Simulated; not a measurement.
Run report: SiN2H8O, nudged elastic band

System: SiN2H8O.
Method: RKS PBE0-D4/6-31G*.

It belongs to a series of runs on one base structure; here: band between the two ends.

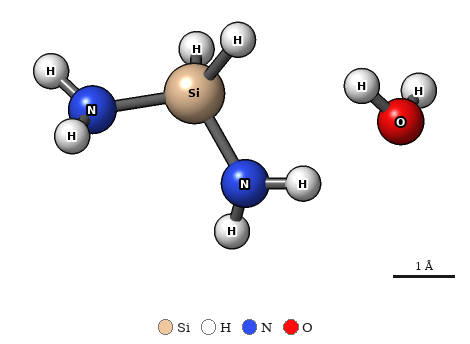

Figure 1. The structure as given in the input (ball-and-stick view, seen at a tilt). Bond lengths as drawn: H–N 1.01 to 1.02 Å, H–O 0.97 Å, H–Si 1.50 to 1.51 Å and N–Si 1.71 to 1.72 Å.

The input
```yaml
crystal:
  periodic: [false, false, false]
  atoms:
    - { symbol: Si, position_ang: [0.38816, -0.15849, -0.395524] }
    - { symbol: H, position_ang: [-0.002414, -0.61639, 0.986306] }
    - { symbol: "N", position_ang: [2.022978, 0.319183, -0.644473] }
    - { symbol: H, position_ang: [2.720568, -0.365081, -0.899622] }
    - { symbol: H, position_ang: [2.420181, 1.090276, -0.125071] }
    - { symbol: "N", position_ang: [-0.639422, 1.185644, -0.65015] }
    - { symbol: H, position_ang: [-1.509512, 1.253999, -0.129428] }
    - { symbol: H, position_ang: [-0.653871, 1.67766, -1.531872] }
    - { symbol: H, position_ang: [0.249488, -1.361199, -1.278342] }
    - { symbol: O, position_ang: [-2.774177, 0.527255, 1.339825] }
    - { symbol: H, position_ang: [-3.112047, -0.272176, 0.914935] }
    - { symbol: H, position_ang: [-1.984132, 0.21912, 1.806916] }
basis:
  gaussian: { orbitals: "6-31G*" }
hamiltonian:
  xc: pbe0
  dispersion: d4
neb:
  order_check: false
  images: 5
  f_tol: 0.03
  max_iterations: 60
  final_atoms:
    - { symbol: Si, position_ang: [-0.30084918, 0.07217908, -0.82927147] }
    - { symbol: H, position_ang: [-0.75688583, -0.00236252, 3.51279572] }
    - { symbol: "N", position_ang: [1.37578814, 0.0996779, -0.47048527] }
    - { symbol: H, position_ang: [1.93454652, -0.7362417, -0.56459518] }
    - { symbol: H, position_ang: [1.7443234, 0.72629295, 0.2322523] }
    - { symbol: "N", position_ang: [-0.73395514, 1.67791517, -1.22037491] }
    - { symbol: H, position_ang: [-1.69725075, 1.97646146, -1.19748038] }
    - { symbol: H, position_ang: [-0.16179809, 2.23798186, -1.83347966] }
    - { symbol: H, position_ang: [-0.41050066, -1.00869023, -1.85955272] }
    - { symbol: O, position_ang: [-1.40098969, -0.30338545, 0.36939992] }
    - { symbol: H, position_ang: [-1.55787477, -1.2490258, 0.47236447] }
    - { symbol: H, position_ang: [-0.90875395, 0.00899828, 2.78192717] }
  initial_path:
    images:
      - { positions_ang: [[0.38816, -0.15849, -0.395524], [-0.002414, -0.61639, 0.986306], [2.022978, 0.319183, -0.644473], [2.720568, -0.365081, -0.899622], [2.420181, 1.090276, -0.125071], [-0.639422, 1.185644, -0.65015], [-1.509512, 1.253999, -0.129428], [-0.653871, 1.67766, -1.531872], [0.249488, -1.361199, -1.278342], [-2.774177, 0.527255, 1.339825], [-3.112047, -0.272176, 0.914935], [-1.984132, 0.21912, 1.806916]] }
      - { positions_ang: [[0.26288759, -0.10168192, -0.26135729], [-0.01265931, -0.40559498, 1.26300392], [1.92910716, 0.24374508, -0.61499111], [2.57615532, -0.5102506, -0.84009901], [2.34752354, 1.07133624, -0.32298285], [-0.72610546, 1.27471622, -0.64192523], [-1.64245348, 1.28542506, -0.39741733], [-0.57659495, 1.91753953, -1.24995271], [-0.03537117, -1.31151857, -1.0162797], [-2.47598445, 0.32591626, 1.08791889], [-2.8678294, -0.42583535, 0.61046731], [-1.65287537, 0.13600402, 1.77711511]] }
      - { positions_ang: [[0.13761517, -0.04487384, -0.12719058], [-0.02290462, -0.19479995, 1.53970185], [1.83523631, 0.16830716, -0.58550922], [2.43174263, -0.65542019, -0.78057603], [2.27486608, 1.05239647, -0.5208947], [-0.81278892, 1.36378844, -0.63370046], [-1.77539496, 1.31685112, -0.66540665], [-0.49931891, 2.15741907, -0.96803343], [-0.32023034, -1.26183814, -0.7542174], [-2.1777919, 0.12457753, 0.83601278], [-2.6236118, -0.5794947, 0.30599961], [-1.32161874, 0.05288803, 1.74731422]] }
      - { positions_ang: [[0.01234276, 0.01193425, 0.00697613], [-0.03314993, 0.01599507, 1.81639977], [1.74136547, 0.09286924, -0.55602733], [2.28732995, -0.80058979, -0.72105304], [2.20220862, 1.03345671, -0.71880655], [-0.89947238, 1.45286066, -0.62547569], [-1.90833644, 1.34827718, -0.93339598], [-0.42204286, 2.3972986, -0.68611414], [-0.60508951, -1.2121577, -0.49215509], [-1.87959935, -0.07676121, 0.58410666], [-2.3793942, -0.73315405, 0.00153192], [-0.99036212, -0.03022795, 1.71751334]] }
      - { positions_ang: [[-0.09205455, 0.03201586, -0.27177307], [-0.27439523, 0.00987588, 2.38186509], [1.61950636, 0.09513879, -0.52751331], [2.16973547, -0.77914043, -0.66890042], [2.04958022, 0.93106879, -0.40178693], [-0.84429996, 1.52787883, -0.82377543], [-1.83797455, 1.55767194, -1.02142411], [-0.33529461, 2.34419302, -1.06856932], [-0.54022656, -1.14433521, -0.9479543], [-1.7200628, -0.15230262, 0.51253775], [-2.10555439, -0.9051113, 0.1584761], [-0.9631594, -0.01715254, 2.07231795]] }
      - { positions_ang: [[-0.19645187, 0.05209747, -0.55052227], [-0.51564053, 0.00375668, 2.94733041], [1.49764725, 0.09740835, -0.49899929], [2.052141, -0.75769106, -0.6167478], [1.89695181, 0.82868087, -0.08476731], [-0.78912755, 1.602897, -1.02207517], [-1.76761265, 1.7670667, -1.10945224], [-0.24854635, 2.29108744, -1.45102449], [-0.47536361, -1.07651272, -1.40375351], [-1.56052625, -0.22784404, 0.44096884], [-1.83171458, -1.07706855, 0.31542029], [-0.93595667, -0.00407713, 2.42712256]] }
      - { positions_ang: [[-0.30084918, 0.07217908, -0.82927147], [-0.75688583, -0.00236252, 3.51279572], [1.37578814, 0.0996779, -0.47048527], [1.93454652, -0.7362417, -0.56459518], [1.7443234, 0.72629295, 0.2322523], [-0.73395514, 1.67791517, -1.22037491], [-1.69725075, 1.97646146, -1.19748038], [-0.16179809, 2.23798186, -1.83347966], [-0.41050066, -1.00869023, -1.85955272], [-1.40098969, -0.30338545, 0.36939992], [-1.55787477, -1.2490258, 0.47236447], [-0.90875395, 0.00899828, 2.78192717]] }
```

Hardware: 1 thread of Arm Neoverse V1, 24 GiB of memory available, shared host.

Launched with:
```bash
dft run input.yaml --threads 1 --pin off --max-ram 2048MiB --backend cpu --events-out ev --progress --plain --runs-dir out
```

Log
```
Engine: dft, aarch64-unknown-linux-gnu
Functional definition: PBE0
  parameter a = 0.25
  parameter kappa = 0.804
  parameter beta = 0.06672455060314922
  exchange = (1 - a)*pbe_x(kappa = kappa, mu = beta*pi^2/3) + a*exact_x
  correlation = pbe_c(beta = beta)
901 factors; integrals over basis functions are off by at most 5.2e-4 eV
mean field evaluation 1: about -13014.9160 eV, gradient 7.8e1 eV
mean field evaluation 2: about -13004.0834 eV, gradient 1.0e2 eV
mean field evaluation 4: about -13026.2527 eV, gradient 2.3e0 eV
mean field evaluation 8: about -13026.2826 eV, gradient 2.1e-2 eV
mean field -13026.28259677 eV, -478.7070558997 hartree, gradient 4.7e-5 eV, S^2 0.000000; 0 other end points of the search recorded, 0 dependent functions left out
the calculation of the forces begins
reference -13026.28262187 eV, -478.7070568224 hartree; 22, 22 occupied and 58, 58 virtual orbitals, 901 factors
901 factors; integrals over basis functions are off by at most 8.5e-4 eV
mean field evaluation 16: about -13005.8184 eV, gradient 1.0e2 eV
mean field -13027.08105495 eV, -478.7363986968 hartree, gradient 2.3e-5 eV, S^2 0.000000; 0 other end points of the search recorded, 0 dependent functions left out
[... from here on the field's lines of each further geometry are left out, up to the last ...]
NEB iter   1: max|band force component| = 5.549e0 eV/Å  barrier→ = 4.6397 eV  barrier← = 5.4508 eV  Δτ_max = 0.2000 Å  (173 SCF iters)
NEB iter   2: max|band force component| = 2.912e0 eV/Å  barrier→ = 2.5739 eV  barrier← = 3.3850 eV  Δτ_max = 0.2000 Å  (135 SCF iters)
NEB iter   3: max|band force component| = 4.617e0 eV/Å  barrier→ = 1.8271 eV  barrier← = 2.6382 eV  Δτ_max = 0.1003 Å  (135 SCF iters)
NEB iter   4: max|band force component| = 7.716e-1 eV/Å  barrier→ = 1.5699 eV  barrier← = 2.3809 eV  Δτ_max = 0.1961 Å  (134 SCF iters)
NEB iter   5: max|band force component| = 7.565e-1 eV/Å  barrier→ = 1.4938 eV  barrier← = 2.3049 eV  Δτ_max = 0.1946 Å  (135 SCF iters)
NEB iter   6: max|band force component| = 1.052e0 eV/Å  barrier→ = 1.5175 eV  barrier← = 2.3286 eV  Δτ_max = 0.1031 Å  (135 SCF iters)
NEB iter   7: max|band force component| = 7.955e-1 eV/Å  barrier→ = 1.4950 eV  barrier← = 2.3060 eV  CI = image 3  Δτ_max = 0.2000 Å  (132 SCF iters)
NEB iter   8: max|band force component| = 7.009e-1 eV/Å  barrier→ = 1.7918 eV  barrier← = 2.6028 eV  CI = image 3  Δτ_max = 0.2000 Å  (143 SCF iters)
NEB iter   9: max|band force component| = 4.233e-1 eV/Å  barrier→ = 1.6643 eV  barrier← = 2.4754 eV  CI = image 3  Δτ_max = 0.0811 Å  (137 SCF iters)
NEB iter  10: max|band force component| = 3.470e-1 eV/Å  barrier→ = 1.6195 eV  barrier← = 2.4305 eV  CI = image 3  Δτ_max = 0.1537 Å  (138 SCF iters)
NEB iter  11: max|band force component| = 4.370e-1 eV/Å  barrier→ = 1.5637 eV  barrier← = 2.3748 eV  CI = image 3  Δτ_max = 0.0761 Å  (135 SCF iters)
NEB iter  12: max|band force component| = 3.508e-1 eV/Å  barrier→ = 1.5504 eV  barrier← = 2.3614 eV  CI = image 3  Δτ_max = 0.0780 Å  (134 SCF iters)
NEB iter  13: max|band force component| = 7.913e-1 eV/Å  barrier→ = 1.5514 eV  barrier← = 2.3624 eV  CI = image 3  Δτ_max = 0.0389 Å  (137 SCF iters)
NEB iter  14: max|band force component| = 3.474e-1 eV/Å  barrier→ = 1.5501 eV  barrier← = 2.3612 eV  CI = image 3  Δτ_max = 0.0751 Å  (135 SCF iters)
NEB iter  15: max|band force component| = 6.465e-1 eV/Å  barrier→ = 1.5495 eV  barrier← = 2.3606 eV  CI = image 3  Δτ_max = 0.0382 Å  (128 SCF iters)
NEB iter  16: max|band force component| = 1.250e-1 eV/Å  barrier→ = 1.5494 eV  barrier← = 2.3604 eV  CI = image 3  Δτ_max = 0.0387 Å  (114 SCF iters)
NEB iter  17: max|band force component| = 6.071e-2 eV/Å  barrier→ = 1.5493 eV  barrier← = 2.3604 eV  CI = image 3  Δτ_max = 0.0094 Å  (114 SCF iters)
the calculation of the forces begins
reference -13027.05486925 eV, -478.7354363901 hartree; 22, 22 occupied and 58, 58 virtual orbitals, 902 factors
901 factors; integrals over basis functions are off by at most 6.1e-4 eV
mean field -13024.70592432 eV, -478.6491142559 hartree, gradient 6.3e-5 eV, S^2 0.000000; 1 other end points of the search recorded, 0 dependent functions left out
the calculation of the forces begins
reference -13024.70594790 eV, -478.6491151226 hartree; 22, 22 occupied and 58, 58 virtual orbitals, 901 factors
NEB iter  18: max|band force component| = 2.100e-2 eV/Å  barrier→ = 1.5493 eV  barrier← = 2.3604 eV  CI = image 3  Δτ_max = 0.0000 Å  (232 SCF iters)
```

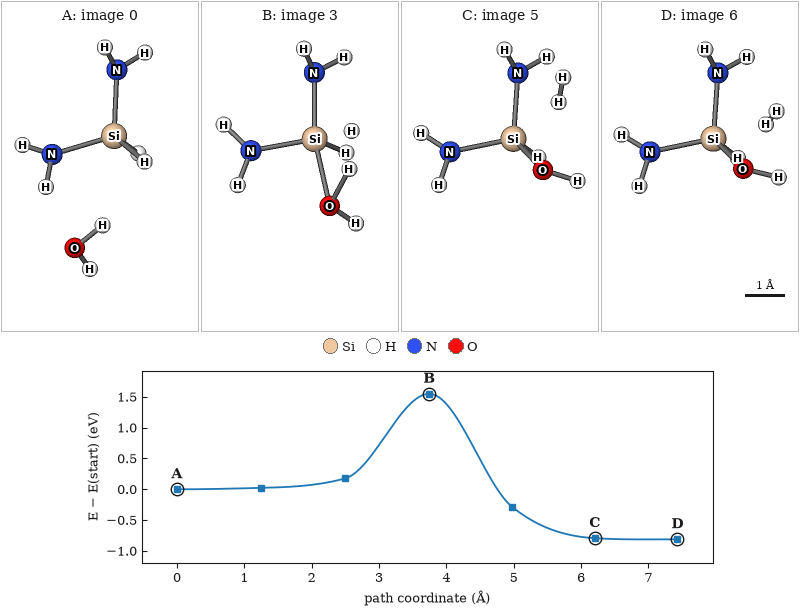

Figure 2. Images of the last band (counted from 0; ball-and-stick, seen at a tilt) above the energy along the path; the line is a cubic interpolation that uses the forces. The highest image is number 3, 1.549 eV above the start and 2.360 eV above the end (the climbing image); the end lies 0.811 eV below the start. The path is 7.43 Å long. The band converged in 18 iterations.

```
Total energy: -13024.88813966 eV, -478.6558105464 hartree
Atom 0 at    -0.231561     0.063950    -0.226991 Å, force    -0.005751    -0.000494     0.002594 eV/Å
Atom 1 at     0.066843    -0.015940     1.547398 Å, force    -0.003036    -0.000408    -0.000605 eV/Å
Atom 2 at     1.481136     0.223762    -0.515639 Å, force     0.002119    -0.001082    -0.005723 eV/Å
Atom 3 at     2.012436    -0.632179    -0.609795 Å, force     0.000922    -0.000362     0.000744 eV/Å
Atom 4 at     2.017322     0.911721    -0.001475 Å, force    -0.000757     0.001661     0.002288 eV/Å
Atom 5 at    -0.795466     1.574487    -0.764308 Å, force     0.000126    -0.001980    -0.000310 eV/Å
Atom 6 at    -1.743559     1.881342    -0.616126 Å, force     0.001591     0.000267    -0.000874 eV/Å
Atom 7 at    -0.227554     2.177753    -1.338304 Å, force    -0.000924     0.000240     0.001295 eV/Å
Atom 8 at    -0.398404    -1.272398    -0.876722 Å, force     0.001044    -0.000153    -0.000269 eV/Å
Atom 9 at    -1.908797    -0.174592     0.707875 Å, force    -0.000994     0.005063    -0.002062 eV/Å
Atom 10 at    -2.232659    -1.081445     0.599396 Å, force     0.002932    -0.000182     0.000399 eV/Å
Atom 11 at    -0.913937    -0.156659     1.488191 Å, force     0.002728    -0.002571     0.002522 eV/Å
Dipole moment:     0.056702    -0.103792     0.027145 e Å
this run last wrote the band of iteration 18 to [file]
```

The last band as extended XYZ (Å, eV, eV/Å)
```
12
Properties=species:S:1:pos:R:3:forces:R:3 image=0 energy=-13026.43743
Si    0.3882   -0.1585   -0.3955    0.0050  -0.0010   0.0188
H    -0.0024   -0.6164    0.9863    0.0030   0.0032  -0.0056
N     2.0230    0.3192   -0.6445    0.0065   0.0098   0.0170
H     2.7206   -0.3651   -0.8996   -0.0040   0.0026   0.0011
H     2.4202    1.0903   -0.1251   -0.0111  -0.0187  -0.0154
N    -0.6394    1.1856   -0.6502    0.0050  -0.0118  -0.0203
H    -1.5095    1.2540   -0.1294    0.0063  -0.0009  -0.0017
H    -0.6539    1.6777   -1.5319   -0.0132   0.0131   0.0087
H     0.2495   -1.3612   -1.2783    0.0002   0.0036  -0.0020
O    -2.7742    0.5273    1.3398    0.0209  -0.0286   0.0039
H    -3.1120   -0.2722    0.9149    0.0047   0.0180   0.0061
H    -1.9841    0.2191    1.8069   -0.0232   0.0107  -0.0107
12
Properties=species:S:1:pos:R:3:forces:R:3 image=1 energy=-13026.41443
Si    0.3312    0.0209   -0.2008    0.0066  -0.0039  -0.0015
H     0.1275   -0.1873    1.2751    0.0003  -0.0062  -0.0021
N     1.9511    0.2447   -0.7384    0.0059   0.0011  -0.0001
H     2.5149   -0.5624   -0.9630    0.0094   0.0037  -0.0036
H     2.5105    0.9998   -0.3667    0.0038   0.0049  -0.0041
N    -0.5563    1.4472   -0.5581    0.0027  -0.0014   0.0037
H    -1.4836    1.5050   -0.1485    0.0024  -0.0092   0.0089
H    -0.5375    1.8034   -1.5046   -0.0084  -0.0073  -0.0023
H    -0.0764   -1.2730   -0.8446    0.0096  -0.0021  -0.0051
O    -2.7638    0.1681    1.1037   -0.0127   0.0057   0.0052
H    -2.8580   -0.6652    0.6243   -0.0111   0.0107  -0.0021
H    -2.0338   -0.0014    1.7152   -0.0085   0.0040   0.0030
12
Properties=species:S:1:pos:R:3:forces:R:3 image=2 energy=-13026.26020
Si    0.1097    0.1364   -0.1443    0.1148   0.0148   0.0144
H     0.1062    0.0060    1.3592    0.0078   0.0056  -0.0502
N     1.7463    0.2517   -0.7048    0.0610  -0.0010  -0.0307
H     2.2223   -0.6338   -0.8195    0.0710   0.0284  -0.0634
H     2.3411    0.8967   -0.1998    0.0859   0.0132  -0.0609
N    -0.6382    1.6046   -0.6270    0.0542   0.0218   0.0315
H    -1.6300    1.7464   -0.5016    0.0242  -0.0594   0.0440
H    -0.2744    2.0514   -1.4572   -0.0299  -0.0335  -0.0232
H    -0.3584   -1.1707   -0.7149    0.0201   0.0341   0.0363
O    -2.3612   -0.1477    0.9243   -0.1450   0.0014   0.0477
H    -2.4509   -1.0719    0.6584   -0.0535  -0.0106   0.0104
H    -1.6868   -0.1693    1.6206   -0.2107  -0.0149   0.0440
12
Properties=species:S:1:pos:R:3:forces:R:3 image=3 energy=-13024.88812
Si   -0.2316    0.0640   -0.2270   -0.0058  -0.0005   0.0026
H     0.0668   -0.0159    1.5474   -0.0030  -0.0004  -0.0006
N     1.4811    0.2238   -0.5156    0.0021  -0.0011  -0.0057
H     2.0124   -0.6322   -0.6098    0.0009  -0.0004   0.0007
H     2.0173    0.9117   -0.0015   -0.0008   0.0017   0.0023
N    -0.7955    1.5745   -0.7643    0.0001  -0.0020  -0.0003
H    -1.7436    1.8813   -0.6161    0.0016   0.0003  -0.0009
H    -0.2276    2.1778   -1.3383   -0.0009   0.0002   0.0013
H    -0.3984   -1.2724   -0.8767    0.0010  -0.0002  -0.0003
O    -1.9088   -0.1746    0.7079   -0.0010   0.0051  -0.0021
H    -2.2327   -1.0814    0.5994    0.0029  -0.0002   0.0004
H    -0.9139   -0.1567    1.4882    0.0027  -0.0026   0.0025
12
Properties=species:S:1:pos:R:3:forces:R:3 image=4 energy=-13026.72050
Si   -0.3972    0.0144   -0.5380   -0.1343  -0.0348  -0.2419
H     0.1144    0.0556    2.1570    0.0909   0.0335   0.4578
N     1.3025    0.1236   -0.2713   -0.1463  -0.0903   0.1237
H     1.9128   -0.6665   -0.4254   -0.1034  -0.0452   0.0538
H     1.7819    0.8881    0.1850   -0.1753  -0.0400   0.0738
N    -0.8169    1.5930   -1.0005   -0.0322   0.0318  -0.1473
H    -1.7475    1.9392   -0.8298   -0.0072   0.0657  -0.0947
H    -0.1911    2.2398   -1.4482    0.0027   0.0576  -0.0637
H    -0.4070   -1.2455   -1.3323   -0.0519   0.0299  -0.3622
O    -1.7476   -0.2483    0.4486    0.1358  -0.0436  -0.1479
H    -2.0690   -1.1569    0.4608    0.1363  -0.0472  -0.0531
H    -0.6093   -0.0368    1.9876    0.2849   0.0825   0.4016
12
Properties=species:S:1:pos:R:3:forces:R:3 image=5 energy=-13027.23058
Si   -0.3968    0.0557   -0.7513   -0.0045   0.0046  -0.0145
H    -0.0366    0.0834    2.9503   -0.0028   0.0007   0.0586
N     1.2436    0.0959   -0.2559   -0.0022  -0.0065  -0.0065
H     1.8205   -0.7314   -0.3042   -0.0095  -0.0064   0.0004
H     1.5577    0.7362    0.4601   -0.0170  -0.0114   0.0134
N    -0.8038    1.6588   -1.1664    0.0025   0.0068  -0.0101
H    -1.7600    1.9779   -1.1717   -0.0045   0.0029  -0.0184
H    -0.1732    2.2580   -1.6745   -0.0033   0.0031  -0.0178
H    -0.4084   -1.0313   -1.7790   -0.0072   0.0163  -0.0328
O    -1.6069   -0.3295    0.3340    0.0151  -0.0069  -0.0041
H    -1.8083   -1.2709    0.3784    0.0170  -0.0053   0.0022
H    -0.5020   -0.0030    2.3737    0.0164   0.0019   0.0297
12
Properties=species:S:1:pos:R:3:forces:R:3 image=6 energy=-13027.24849
Si   -0.3008    0.0722   -0.8293   -0.0155   0.0199  -0.0038
H    -0.7569   -0.0024    3.5128   -0.0054   0.0003  -0.0283
N     1.3758    0.0997   -0.4705   -0.0046  -0.0017   0.0051
H     1.9345   -0.7362   -0.5646    0.0014   0.0051   0.0054
H     1.7443    0.7263    0.2323   -0.0021  -0.0068  -0.0073
N    -0.7340    1.6779   -1.2204    0.0048  -0.0161  -0.0035
H    -1.6973    1.9765   -1.1975    0.0008  -0.0006   0.0011
H    -0.1618    2.2380   -1.8335   -0.0016  -0.0087   0.0062
H    -0.4105   -1.0087   -1.8596   -0.0005   0.0079   0.0076
O    -1.4010   -0.3034    0.3694    0.0157  -0.0108  -0.0090
H    -1.5579   -1.2490    0.4724    0.0012   0.0134  -0.0026
H    -0.9088    0.0090    2.7819    0.0058  -0.0019   0.0290
```

Results in brief

```json
{"quantity": "outcome", "value": "converged"}
{"quantity": "highest image above the start", "value": "1.549 eV"}
{"quantity": "highest image above the end", "value": "2.360 eV"}
{"quantity": "wall time", "value": "5.5 min"}
{"quantity": "peak memory", "value": "0.15 GiB"}
```

Remarks

Whether the highest image is a saddle point, and of what order, was not checked.
